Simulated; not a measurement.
# Hf: one candidate structure, part 2 of 3

Where does Hf go from the start given, graphite type (P6_3/mmc, No. 194)?

DFT r2SCAN, scalar-relativistic, plane waves, PAW.

### 4 Coarse relaxation

input.yaml

```yaml
crystal:
  lattice:
    - [4.9865429589, 0.0, 0.0]
    - [-2.4932714795, 4.3184728795, 0.0]
    - [0.0, 0.0, 4.8054490959]
  atoms:
    - { symbol: Hf, position: [0.0, 0.0, 0.25] }
    - { symbol: Hf, position: [0.0, 0.0, 0.75] }
    - { symbol: Hf, position: [0.3333333333, 0.6666666667, 0.75] }
    - { symbol: Hf, position: [0.6666666667, 0.3333333333, 0.25] }
basis:
  ecutwfc: 500
kpoints:
  mp_grid: { grid: [6, 6, 4] }
hamiltonian:
  xc: r2scan
scf:
  occupations: { method: gaussian, width: 0.1 }
  lower_state_search: "off"
output:
  forces: true
  stress: true
  eigenvalues: true
relax:
  adjacent_minimum: "off"
  f_tol: 0.04
  max_steps: 70
  cell: { stress_tol: 0.4 }
```

Log:

```text
Warning: RAYON_NUM_THREADS=1 ignored (pool sized by the plan → 1); use --threads N
Engine: dft, x86_64-unknown-linux-gnu
Pseudopotentials: kind: paw
Pseudopotential: Hf, paw, valence charge 26, recommended cutoff 500 eV (meta_gga), Hf.paw
Functional definition: r2SCAN
  parameter k0 = 0.174
  parameter k1 = 0.065
  parameter a1 = 4.9479
  exchange = r2scan_x(k0 = k0, k1 = k1, a1 = a1)
  correlation = r2scan_c
Crystal: 4 atoms, lattice volume = 103.482 Å³
Basis set: ecut = 500 eV, 2651 PW (Γ), exchange–correlation on 160×160×144 points (64 copies of the dense FFT grid, shifted against one another)
Bands: 63, of which v1, the nominal top of the filled ones, is band 52 counted from 1 (51 counted from 0)
Symmetry: 24 space group operations
Space group: P63/mmc (ITA 194), of the structure as read, at distance tolerance 4.7e-5 Å
k-points: 21 of 144
Non-local potential: Hf, projectors of the file, l = 0: 3, l = 1: 2, l = 2: 2, l = 3: 3
PAW form: soft (Blöchl's): semilocal exchange-correlation on the pseudo side does not see the compensation charge
PAW frozen core: Hf, regenerated for the run's functional (the file was generated under x = pbe(κ = 0.804, μ = 0.2195149727645171), c = pbe(β = 0.06672455060314922))
PAW one-centre angular grid: Hf, 974 points (default); XC on 160 Gauss nodes
Initial density: superposition of atomic densities (neutral atoms: chi_scale 0, normalization atom), corrected by the library's trained network
Initial wavefunctions: pseudopotential atomic-orbital guess
Functional: x = r2scan, c = r2scan; τ floored in thin density (d = 2e-4 eV/Å³)
SCF iter   1: F=-62925.584312 eV  HF=-62926.195200 eV  |F-HF|=6.11e-1  |Δ(HF+E_count)|=         —  Δρ=1.74e-2  dr2=7.80e-1  dr2_τ=1.64e-1  ethr=1.77e-3  ⟨swp⟩=3.6  Hψ=3833  notcnv=0
preconditioner: auto → Kerker (q_TF=auto, 2.731 Å⁻¹)  [metal: Δε(μ)=0.057 eV  Ē_g=18.034 eV  σ=0.100 eV  W_gap=0.31  n_scr=28 (ndim 8)  ℏωp=35.8 eV  f_vac=0.000  D(μ)=4.35/eV (n_scr^D=28)]
SCF iter   2: F=-62926.215311 eV  HF=-62926.239852 eV  |F-HF|=2.45e-2  |Δ(HF+E_count)|=   4.47e-2  Δρ=5.08e-3  dr2=3.01e-2  dr2_τ=2.19e-2  ethr=7.50e-4  ⟨swp⟩=2.0  Hψ=2217  notcnv=0  defer=94
SCF iter   3: F=-62926.234157 eV  HF=-62926.240552 eV  |F-HF|=6.39e-3  |Δ(HF+E_count)|=   7.00e-4  Δρ=3.65e-3  dr2=1.98e-2  dr2_τ=6.50e-4  ethr=2.89e-5  ⟨swp⟩=2.0  Hψ=2311  notcnv=0  defer=94
SCF iter   4: F=-62926.244566 eV  HF=-62926.243288 eV  |F-HF|=1.28e-3  |Δ(HF+E_count)|=   2.74e-3  Δρ=1.83e-3  dr2=3.64e-3  dr2_τ=1.94e-4  ethr=1.91e-5  ⟨swp⟩=2.0  Hψ=1469  notcnv=0  defer=94
SCF iter   5: F=-62926.243936 eV  HF=-62926.245539 eV  |F-HF|=1.60e-3  |Δ(HF+E_count)|=   2.25e-3  Δρ=1.20e-3  dr2=2.51e-3  dr2_τ=1.79e-4  ethr=3.50e-6  ⟨swp⟩=2.0  Hψ=2075  notcnv=0  defer=94
SCF iter   6: F=-62926.245845 eV  HF=-62926.245752 eV  |F-HF|=9.26e-5  |Δ(HF+E_count)|=   2.14e-4  Δρ=4.33e-4  dr2=2.90e-4  dr2_τ=1.61e-5  ethr=2.41e-6  ⟨swp⟩=2.0  Hψ=2068  notcnv=0  defer=94
SCF iter   7: F=-62926.245979 eV  HF=-62926.245951 eV  |F-HF|=2.85e-5  |Δ(HF+E_count)|=   1.99e-4  Δρ=2.53e-4  dr2=9.52e-5  dr2_τ=4.12e-6  ethr=2.79e-7  ⟨swp⟩=2.0  Hψ=2355  notcnv=0  defer=94
SCF iter   8: F=-62926.246035 eV  HF=-62926.246009 eV  |F-HF|=2.66e-5  |Δ(HF+E_count)|=   5.80e-5  Δρ=9.09e-5  dr2=1.28e-5  dr2_τ=2.45e-7  ethr=9.15e-8  ⟨swp⟩=2.0  Hψ=2323  notcnv=0  defer=94
SCF iter   9: F=-62926.246049 eV  HF=-62926.246045 eV  |F-HF|=4.41e-6  |Δ(HF+E_count)|=   3.57e-5  Δρ=4.75e-5  dr2=4.15e-6  dr2_τ=9.23e-8  ethr=1.23e-8  ⟨swp⟩=2.8  Hψ=1780  notcnv=0  defer=94
SCF iter  10: F=-62926.246053 eV  HF=-62926.246053 eV  |F-HF|=6.64e-7  |Δ(HF+E_count)|=   8.65e-6  Δρ=2.30e-5  dr2=1.41e-6  dr2_τ=7.95e-8  ethr=3.99e-9  ⟨swp⟩=3.1  Hψ=2353  notcnv=0  defer=94
SCF iter  11: F=-62926.246053 eV  HF=-62926.246054 eV  |F-HF|=1.48e-7  |Δ(HF+E_count)|=   3.78e-7  Δρ=8.80e-6  dr2=2.11e-7  dr2_τ=3.51e-9  ethr=1.36e-9  ⟨swp⟩=2.0  Hψ=1411  notcnv=0  defer=94
SCF iter  12: F=-62926.246054 eV  HF=-62926.246054 eV  |F-HF|=1.13e-8  |Δ(HF+E_count)|=   1.57e-8  Δρ=1.73e-6  dr2=2.97e-9  dr2_τ=4.90e-10  ethr=9.62e-11  ⟨swp⟩=8.8  Hψ=5478  notcnv=0
SCF 1 converged in 12 iterations: F = -62926.246054 eV  dr2 = 2.97e-9
relax step   1: F+E_penalty+E_count = -62926.24605364 eV  Δ(F+E_penalty+E_count) = +0.000e0 eV  max|allowed force component| = 7.199e-17 eV/Å  Δτ_max = 0.0000 Å  P = +1.968 GPa  Ω = 103.482 Å³  (12 SCF iters, dr2 threshold 1.00e-7 eV, accepted)
Crystal: 4 atoms, lattice volume = 106.506 Å³
Basis set: ecut = 500 eV, 2689 PW (Γ), exchange–correlation on 160×160×144 points (64 copies of the dense FFT grid, shifted against one another)
Initial density: handed on by an earlier stage of this run
Initial wavefunctions: those handed on with the density
iter 1 solved again at ethr=4.42e-4 eV; its pass at ethr=3.10e-3 eV (dr2=4.60e-1 eV) is discarded
SCF iter   1: F=-62925.950401 eV  HF=-62926.233953 eV  |F-HF|=2.84e-1  |Δ(HF+E_count)|=         —  Δρ=1.31e-2  dr2=4.60e-1  dr2_τ=1.51e-1  ethr=4.42e-4  ⟨swp⟩=1.0  Hψ=6435  notcnv=0
preconditioner: auto → LDOS  [metal: Δε(μ)=0.028 eV  Ē_g=17.686 eV  σ=0.100 eV  W_gap=0.16  n_scr=28 (ndim 8)  ℏωp=35.3 eV  f_vac=0.010  D(μ)=7.73/eV (n_scr^D=82)  β→1.0]
SCF iter   2: F=-62926.273679 eV  HF=-62926.265862 eV  |F-HF|=7.82e-3  |Δ(HF+E_count)|=   3.19e-2  Δρ=8.04e-3  dr2=4.29e-2  dr2_τ=2.04e-2  ethr=4.42e-4  ⟨swp⟩=2.0  Hψ=2288  notcnv=0
preconditioner: auto → Kerker (q_TF=auto, 2.717 Å⁻¹)  [metal: Δε(μ)=0.019 eV  Ē_g=17.696 eV  σ=0.100 eV  W_gap=0.11  n_scr=28 (ndim 8)  ℏωp=35.3 eV  f_vac=0.010  D(μ)=5.97/eV (n_scr^D=70)  β→0.5]
SCF iter   3: F=-62926.291050 eV  HF=-62926.288063 eV  |F-HF|=2.99e-3  |Δ(HF+E_count)|=   2.22e-2  Δρ=2.99e-3  dr2=5.18e-3  dr2_τ=7.06e-4  ethr=4.13e-5  ⟨swp⟩=2.0  Hψ=2516  notcnv=0
SCF iter   4: F=-62926.290948 eV  HF=-62926.293194 eV  |F-HF|=2.25e-3  |Δ(HF+E_count)|=   5.13e-3  Δρ=8.82e-4  dr2=1.78e-3  dr2_τ=9.50e-5  ethr=4.98e-6  ⟨swp⟩=2.0  Hψ=2520  notcnv=0
SCF iter   5: F=-62926.292660 eV  HF=-62926.292784 eV  |F-HF|=1.23e-4  |Δ(HF+E_count)|=   4.10e-4  Δρ=5.36e-4  dr2=3.92e-4  dr2_τ=1.79e-5  ethr=1.71e-6  ⟨swp⟩=2.0  Hψ=2350  notcnv=0
SCF iter   6: F=-62926.292866 eV  HF=-62926.292861 eV  |F-HF|=5.18e-6  |Δ(HF+E_count)|=   7.68e-5  Δρ=1.39e-4  dr2=2.51e-5  dr2_τ=1.05e-6  ethr=3.77e-7  ⟨swp⟩=2.1  Hψ=1709  notcnv=0
SCF iter   7: F=-62926.292877 eV  HF=-62926.292880 eV  |F-HF|=2.92e-6  |Δ(HF+E_count)|=   1.92e-5  Δρ=5.48e-5  dr2=5.71e-6  dr2_τ=1.62e-7  ethr=2.41e-8  ⟨swp⟩=2.0  Hψ=2314  notcnv=0
SCF iter   8: F=-62926.292883 eV  HF=-62926.292881 eV  |F-HF|=1.45e-6  |Δ(HF+E_count)|=   1.68e-6  Δρ=2.98e-5  dr2=8.50e-7  dr2_τ=6.46e-8  ethr=5.49e-9  ⟨swp⟩=2.0  Hψ=2346  notcnv=0
SCF iter   9: F=-62926.292884 eV  HF=-62926.292884 eV  |F-HF|=5.02e-7  |Δ(HF+E_count)|=   2.40e-6  Δρ=1.30e-5  dr2=2.12e-7  dr2_τ=1.14e-8  ethr=3.85e-10  ⟨swp⟩=7.8  Hψ=6621  notcnv=0
SCF 2 converged in 9 iterations: F = -62926.292884 eV  dr2 = 2.12e-7
relax step   2: F+E_penalty+E_count = -62926.29288431 eV  Δ(F+E_penalty+E_count) = -4.683e-2 eV  max|allowed force component| = 5.609e-17 eV/Å  Δτ_max = 0.0000 Å  P = -0.646 GPa  Ω = 106.506 Å³  energy of the carried Pulay correction = -3.008e-4 eV  (9 SCF iters, dr2 threshold 4.00e-7 eV, accepted)
Crystal: 4 atoms, lattice volume = 105.690 Å³
Basis set: ecut = 500 eV, 2639 PW (Γ), exchange–correlation on 160×160×144 points (64 copies of the dense FFT grid, shifted against one another)
iter 1 solved again at ethr=9.73e-6 eV; its pass at ethr=3.10e-3 eV (dr2=1.01e-2 eV) is discarded
SCF iter   1: F=-62926.288176 eV  HF=-62926.291190 eV  |F-HF|=3.01e-3  |Δ(HF+E_count)|=         —  Δρ=1.94e-3  dr2=1.07e-2  dr2_τ=5.78e-3  ethr=9.73e-6  ⟨swp⟩=2.0  Hψ=5591  notcnv=0
preconditioner: auto → Kerker (q_TF=auto, 2.721 Å⁻¹)  [metal: Δε(μ)=0.012 eV  Ē_g=17.680 eV  σ=0.100 eV  W_gap=0.07  n_scr=28 (ndim 8)  ℏωp=35.4 eV  f_vac=0.007  D(μ)=6.47/eV (n_scr^D=70)]
SCF iter   2: F=-62926.295869 eV  HF=-62926.295839 eV  |F-HF|=3.03e-5  |Δ(HF+E_count)|=   4.65e-3  Δρ=3.49e-4  dr2=1.07e-4  dr2_τ=3.41e-4  ethr=9.73e-6  ⟨swp⟩=2.0  Hψ=1770  notcnv=0
SCF iter   3: F=-62926.295855 eV  HF=-62926.296023 eV  |F-HF|=1.68e-4  |Δ(HF+E_count)|=   1.85e-4  Δρ=2.81e-4  dr2=2.01e-4  dr2_τ=7.54e-6  ethr=1.03e-7  ⟨swp⟩=2.6  Hψ=2430  notcnv=0
SCF iter   4: F=-62926.296009 eV  HF=-62926.296003 eV  |F-HF|=5.58e-6  |Δ(HF+E_count)|=   2.01e-5  Δρ=1.68e-4  dr2=3.46e-5  dr2_τ=9.17e-7  ethr=1.03e-7  ⟨swp⟩=2.0  Hψ=1787  notcnv=0
SCF iter   5: F=-62926.295996 eV  HF=-62926.296026 eV  |F-HF|=3.07e-5  |Δ(HF+E_count)|=   2.30e-5  Δρ=1.15e-4  dr2=3.45e-5  dr2_τ=8.96e-7  ethr=3.32e-8  ⟨swp⟩=2.0  Hψ=2429  notcnv=0
SCF iter   6: F=-62926.296020 eV  HF=-62926.296023 eV  |F-HF|=3.66e-6  |Δ(HF+E_count)|=   3.17e-6  Δρ=4.65e-5  dr2=4.83e-6  dr2_τ=3.50e-8  ethr=3.32e-8  ⟨swp⟩=2.0  Hψ=1393  notcnv=0
SCF iter   7: F=-62926.296023 eV  HF=-62926.296023 eV  |F-HF|=2.29e-7  |Δ(HF+E_count)|=   9.97e-9  Δρ=1.41e-5  dr2=2.32e-7  dr2_τ=1.96e-8  ethr=3.85e-10  ⟨swp⟩=3.8  Hψ=5862  notcnv=0
SCF 3 converged in 7 iterations: F = -62926.296023 eV  dr2 = 2.32e-7
relax step   3: F+E_penalty+E_count = -62926.29602341 eV  Δ(F+E_penalty+E_count) = -3.139e-3 eV  max|allowed force component| = 2.776e-17 eV/Å  Δτ_max = 0.0000 Å  P = -0.062 GPa  Ω = 105.690 Å³  energy of the carried Pulay correction = -2.216e-4 eV  (7 SCF iters, dr2 threshold 4.00e-7 eV, accepted)
Initial wavefunctions: pseudopotential atomic-orbital guess (no wavefunctions were taken with the density)
iter 1 solved again at ethr=4.35e-8 eV; its pass at ethr=3.10e-3 eV (dr2=4.52e-5 eV) is discarded
SCF iter   1: F=-62926.296228 eV  HF=-62926.296227 eV  |F-HF|=7.02e-7  |Δ(HF+E_count)|=         —  Δρ=2.26e-5  dr2=2.57e-7  dr2_τ=2.91e-7  ethr=4.35e-8  ⟨swp⟩=3.3  Hψ=7920  notcnv=0
preconditioner: auto → Kerker (q_TF=auto, 2.721 Å⁻¹)  [metal: Δε(μ)=0.011 eV  Ē_g=17.682 eV  σ=0.100 eV  W_gap=0.06  n_scr=28 (ndim 8)  ℏωp=35.4 eV  f_vac=0.007  D(μ)=6.87/eV (n_scr^D=70)]
SCF iter   2: F=-62926.296237 eV  HF=-62926.296237 eV  |F-HF|=3.16e-7  |Δ(HF+E_count)|=   9.60e-6  Δρ=1.48e-5  dr2=1.60e-7  dr2_τ=1.57e-8  ethr=2.47e-10  ⟨swp⟩=2.0  Hψ=2410  notcnv=0
SCF iter   3: F=-62926.296237 eV  HF=-62926.296237 eV  |F-HF|=7.01e-8  |Δ(HF+E_count)|=   3.23e-7  Δρ=6.39e-6  dr2=4.97e-8  dr2_τ=3.47e-9  ethr=1.54e-10  ⟨swp⟩=2.0  Hψ=2305  notcnv=0
SCF iter   4: F=-62926.296237 eV  HF=-62926.296237 eV  |F-HF|=3.42e-8  |Δ(HF+E_count)|=   9.83e-8  Δρ=3.95e-6  dr2=1.89e-8  dr2_τ=8.92e-10  ethr=4.78e-11  ⟨swp⟩=2.1  Hψ=2279  notcnv=0
SCF iter   5: F=-62926.296238 eV  HF=-62926.296238 eV  |F-HF|=9.97e-9  |Δ(HF+E_count)|=   4.19e-8  Δρ=2.27e-6  dr2=8.76e-9  dr2_τ=7.31e-10  ethr=1.82e-11  ⟨swp⟩=3.0  Hψ=2497  notcnv=0
SCF iter   6: F=-62926.296238 eV  HF=-62926.296238 eV  |F-HF|=1.30e-9  |Δ(HF+E_count)|=   1.98e-8  Δρ=8.73e-7  dr2=1.57e-9  dr2_τ=2.18e-10  ethr=2.46e-12  ⟨swp⟩=3.4  Hψ=5770  notcnv=0
SCF iter   7: F=-62926.296238 eV  HF=-62926.296238 eV  |F-HF|=7.28e-11  |Δ(HF+E_count)|=   1.19e-9  Δρ=5.29e-7  dr2=4.00e-10  dr2_τ=2.10e-11  ethr=1.51e-12  ⟨swp⟩=4.8  Hψ=4870  notcnv=0
SCF 4 converged in 7 iterations: F = -62926.296238 eV  dr2 = 4.00e-10
relax step   4: F+E_penalty+E_count = -62926.29623752 eV  Δ(F+E_penalty+E_count) = -2.141e-4 eV  max|allowed force component| = 5.320e-17 eV/Å  Δτ_max = 0.0000 Å  P = -0.064 GPa  Ω = 105.690 Å³  stress off target by 1.57e-1 GPa  SCF on the basis re-selected at this cell (its energy is not comparable with the rows above)  (7 SCF iters)
basis re-selected at this cell: Δ(F+E_penalty+E_count) = -2.141e-4 eV, ΔP = -0.002 GPa vs the last step (what re-selecting the basis moved, of the pressure what is left beyond the Pulay correction that the steps carried, after the strain that the cell walked since its last selection, with what the two solves' SCF thresholds leave and, on support functions, any second-order correction that the steps lacked; it is no measure of the basis error at this ecutwfc). This SCF's stress stands 1.57e-1 GPa from its target on what of the cell is left free (relax.cell.stress_tol is 4.00e-1 GPa) and its largest allowed force component is 5.32e-17 eV/Å (relax.f_tol is 4.00e-2 eV/Å): within both
SCF converged after 7 iterations
Free energy (F): -62926.296238 eV
Harris-Foulkes:  -62926.296238 eV  (|F-HF|=7.28e-11)
Internal energy: -62926.261880 eV  (E = F + TS)
E sigma→0 (E₀):  -62926.279059 eV
Entropy (-TS):   -0.034357 eV (-8.589 meV/atom)
Fermi energy:    16.032720 eV
--- Per-component energies (eV) ---
  E_band       = -306.105332
  E_kinetic    = 1705.919026
  E_local      = -23739.157242  (includes V_loc(G=0)·N_el)
  E_nonlocal   = -4995.107179
  E_hartree    = 11078.518280
  E_xc         = -1132.307508
  E_vxc        = -1173.513484  (∫ρ·V_xc dr)
  E_paw        = -27809.829327  (= ΣΔE_a)
  E_vpaw       = 5679.467433  (= ΣTr[D̂ρ^β])
  E_aug_tail   = -0.000004  (compensation charges beyond the density's cutoff)
  E_vtau       = 59.250217  (kinetic-family band-sum trace: ∫τ·v_τ [+ j·A + Jᵃ·Aᵃ] dr)
  E_ewald      = -18035.584015
  E_core_change = 1.286087  (= ΣΔE_core)
  E_smearing   = -0.034357  (= −TS)
  E_closure    = 0.000000  (closes the sum)
  Σ components = -62926.296238   (vs F -62926.296238, Δ=0.00e0)
--- Forces (eV/Å), atoms counted from 1 ---
  atom   1  Hf    -0.00000000     0.00000000     0.00000000
  atom   2  Hf     0.00000000    -0.00000000     0.00000000
  atom   3  Hf    -0.00000000     0.00000000     0.00000000
  atom   4  Hf     0.00000000    -0.00000000     0.00000000
  max |Σ_I F_I| component: 9.25e-18 eV/Å
--- Stress (GPa, compression-positive) ---
       -0.017102       0.000000       0.000000
        0.000000      -0.017102       0.000000
        0.000000       0.000000      -0.156727
  P = ⅓ Tr σ = -0.0636 GPa (-0.636 kbar)
--- Band table (eV; the first three rows and the last of 21) ---
  k-point 0: bands = ["-48.3273", "-48.3215", "-47.0083", "-46.6071", "-16.7682", "-16.3609", "-16.3609", "-16.3551", "-16.3551", "-16.3171", "-16.2829", "-15.0867", "-15.0867", "-14.6600", "-14.6600", "-13.2756", "3.1952", "3.1970", "3.2073", "3.2073", "3.2088", "3.2088", "3.2363", "3.2363", "3.2374", "3.2374", "3.2542", "3.2568", "3.2577", "3.2624", "4.5910", "4.6237", "4.6237", "4.6939", "4.6939", "4.7030", "4.7083", "4.7140", "4.7188", "4.7762", "4.7762", "4.8503", "4.8503", "4.9024", "9.4827", "14.0957", "14.2697", "14.2697", "14.3079", "15.5811", "15.5811", "16.0759", "16.0759", "16.6284", "16.6284", "17.5459", "17.7968", "17.7968", "18.3962", "19.2110", "19.2110", "19.3745", "20.3986"]
  k-point 1: bands = ["-48.3264", "-48.3223", "-46.9514", "-46.6678", "-16.4359", "-16.3578", "-16.3578", "-16.3540", "-16.3540", "-16.2955", "-16.1975", "-15.0289", "-15.0289", "-14.7269", "-14.7269", "-13.8603", "3.1951", "3.1965", "3.2074", "3.2074", "3.2085", "3.2085", "3.2369", "3.2369", "3.2376", "3.2376", "3.2546", "3.2565", "3.2584", "3.2617", "4.6217", "4.6512", "4.6512", "4.7047", "4.7057", "4.7057", "4.7098", "4.7124", "4.7173", "4.7638", "4.7638", "4.8103", "4.8103", "4.8317", "10.0469", "13.2416", "14.5060", "14.5060", "15.4826", "15.4826", "15.6552", "15.9403", "15.9403", "17.0283", "17.0283", "17.1963", "17.9645", "17.9645", "18.4866", "19.4263", "19.4263", "20.4492", "20.4492"]
  k-point 2: bands = ["-48.3243", "-48.3243", "-46.8115", "-46.8115", "-16.3538", "-16.3538", "-16.3538", "-16.3538", "-16.3278", "-16.3278", "-15.1374", "-15.1374", "-14.8825", "-14.8825", "-14.8825", "-14.8825", "3.1955", "3.1955", "3.2079", "3.2079", "3.2079", "3.2079", "3.2377", "3.2377", "3.2377", "3.2377", "3.2556", "3.2556", "3.2601", "3.2601", "4.7072", "4.7072", "4.7109", "4.7109", "4.7136", "4.7136", "4.7244", "4.7244", "4.7244", "4.7244", "4.7346", "4.7346", "4.7346", "4.7346", "11.4799", "11.4799", "14.9073", "14.9073", "14.9073", "14.9073", "16.8225", "16.8225", "16.8225", "16.8225", "17.5519", "17.5519", "18.8444", "18.8444", "18.8444", "18.8444", "19.8403", "19.8403", "20.2569"]
  k-point 20: bands = ["-48.3225", "-48.3225", "-46.8137", "-46.8137", "-16.4189", "-16.4189", "-16.2985", "-16.2985", "-16.2741", "-16.2741", "-15.1443", "-15.1443", "-14.9753", "-14.9753", "-14.8321", "-14.8321", "3.1941", "3.1941", "3.2075", "3.2075", "3.2100", "3.2100", "3.2366", "3.2366", "3.2381", "3.2381", "3.2576", "3.2576", "3.2622", "3.2622", "4.7063", "4.7063", "4.7093", "4.7093", "4.7126", "4.7126", "4.7237", "4.7237", "4.7250", "4.7250", "4.7358", "4.7358", "4.7361", "4.7361", "13.3235", "13.3235", "14.0566", "14.0566", "14.1231", "14.1231", "16.0094", "16.0094", "16.6595", "16.6595", "16.9550", "16.9550", "18.6521", "18.6521", "19.4354", "19.4354", "20.4545", "20.4545", "20.5085"]
--- Relaxed structure (3 steps of the walk, 3 accepted, 1 SCFs on fresh bases) ---
  F+E_penalty+E_count = -62926.29623752 eV   max|allowed force component| = 5.320e-17 eV/Å   (the final SCF, on the basis selected at the relaxed cell)
  cell:  # Å, volume = 105.6899 Å³
    - [4.974265831535733, 2.8796294618682808e-11, 0.0]
    - [-2.487132915792805, 4.307840575272471, 0.0]
    - [0.0, 0.0, 4.932247351674889]
  atoms:
    - { symbol: Hf, position: [6.636255620377019e-35, 2.973165125900792e-35, 0.24999999999999997] }
    - { symbol: Hf, position: [4.0614190916797675e-35, 2.9731651259180057e-35, 0.7499999999999999] }
    - { symbol: Hf, position: [0.33333333333333337, 0.6666666666666667, 0.7499999999999999] }
    - { symbol: Hf, position: [0.6666666666666667, 0.3333333333333333, 0.24999999999999997] }
```

Wall time 2.7 min (1 thread of an x86-64 CPU, shared host); peak memory 0.75 GiB.

Relaxation path:

| step | E - E(step 1) (eV/cell) | largest force component (eV/Å) | pressure (GPa) | volume (Å³) |
| --- | --- | --- | --- | --- |
| 1 | 0.0000 | 0.0000 | 1.97 | 103.48 |
| 2 | -0.0468 | 0.0000 | -0.65 | 106.51 |
| 3 | -0.0500 | 0.0000 | -0.06 | 105.69 |
| 4 | -0.0502 | 0.0000 | -0.06 | 105.69 |

Step 1 is the start. Step 4 repeats the geometry before it on a plane-wave basis chosen anew for that cell, so its energy need not be comparable with the rows above.

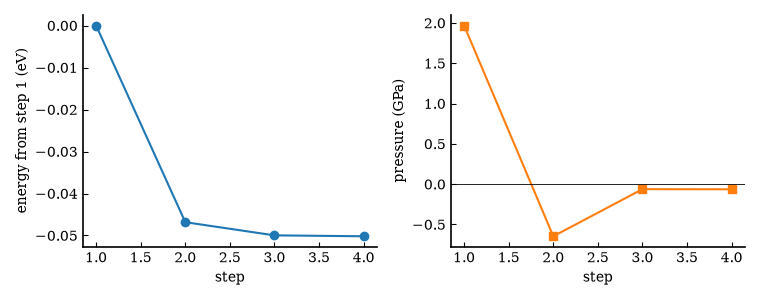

Energy and pressure along the relaxation.

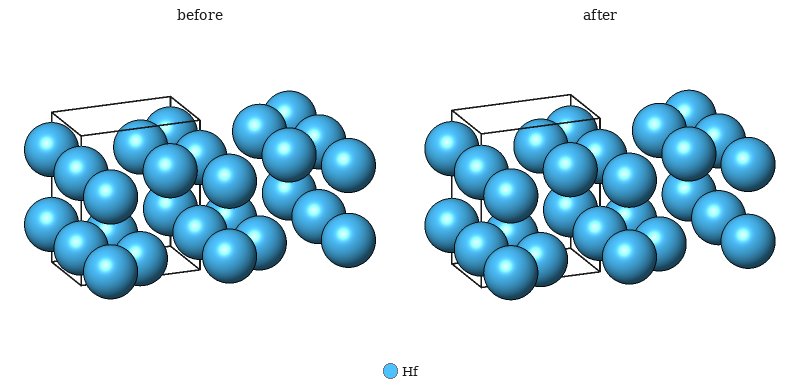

The structure before (left) and after (right) the relaxation, drawn at the same scale.

|  | before | after | change |
| --- | --- | --- | --- |
| a (Å) | 4.987 | 4.974 | -0.2 % |
| b (Å) | 4.987 | 4.974 | -0.2 % |
| c (Å) | 4.805 | 4.932 | +2.6 % |
| volume (Å³/atom) | 25.87 | 26.42 | +2.1 % |
| shortest distance (Å) | 2.403 | 2.466 | +2.6 % |
| space group (0.01 Å) | P6_3/mmc | P6_3/mmc | same |

Forces and stress were held to the start's 24 operations: a distortion of lower symmetry was not tested.

(Part 2 of 3 ends here.)
